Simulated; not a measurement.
# The band structure of HfSeS

A single layer of HfSeS with a hexagonal cell, 3.0 Å from its lowest to its highest nuclei, with a = 3.681 Å in the plane. The bands below were computed with PBE (a plane-wave cutoff of 420 eV and 6 × 6 × 1 k-points). Dots are the computed points. Zero is the top of the valence band.

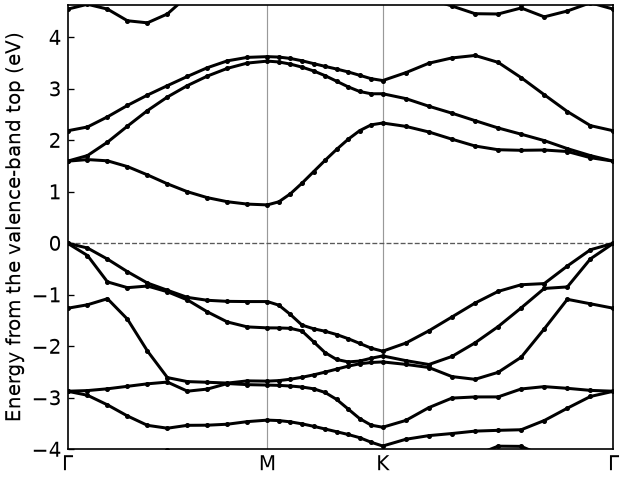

Along this path the valence-band top lies at Γ and the conduction-band bottom at M. The gap between them is 0.74 eV and indirect; the smallest vertical gap is 1.59 eV, at Γ. Spin–orbit coupling is left out.

```
point  highest filled (eV)  lowest empty (eV)  difference (eV)
    Γ                 0.00               1.59             1.59
    M                −1.13               0.74             1.88
    K                −2.10               2.33             4.43
```

Run time: 10 s on 4 threads of Arm Neoverse N1, shared host (SCF and bands, PBE, HfSeS, 3 atoms, k-mesh 6×6×1, cutoff 420 eV).
